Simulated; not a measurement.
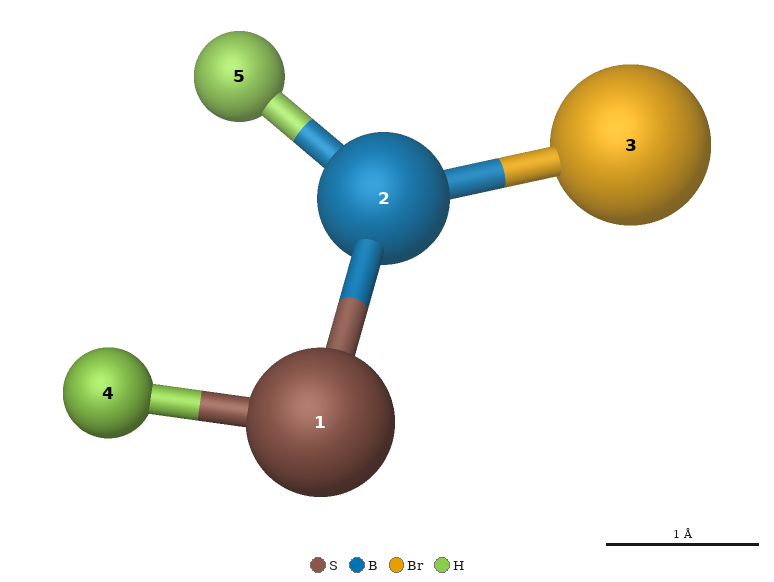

Figure made from data computed with an electronic-structure code.

Numbered structure. Geometry: atoms displaced at random (about 0.09 Å) from a stationary point of PBE0-D4.

**How are the neighbours of atom 1 arranged?**

S1 has 2 neighbours (B2 at 1.91, H4 at 1.41 Å); the arrangement is bent.

**Describe the coordination of atom 2.**

B2 has 3 neighbours (S1 at 1.91, Br3 at 1.73, H5 at 1.27 Å); the arrangement is trigonal planar.

Run time: the PBE-D4/def2-TZVPP run behind this (5 atoms in its input) took 2.6 s of wall time on 2 threads (processor not recorded). The program was a development build.
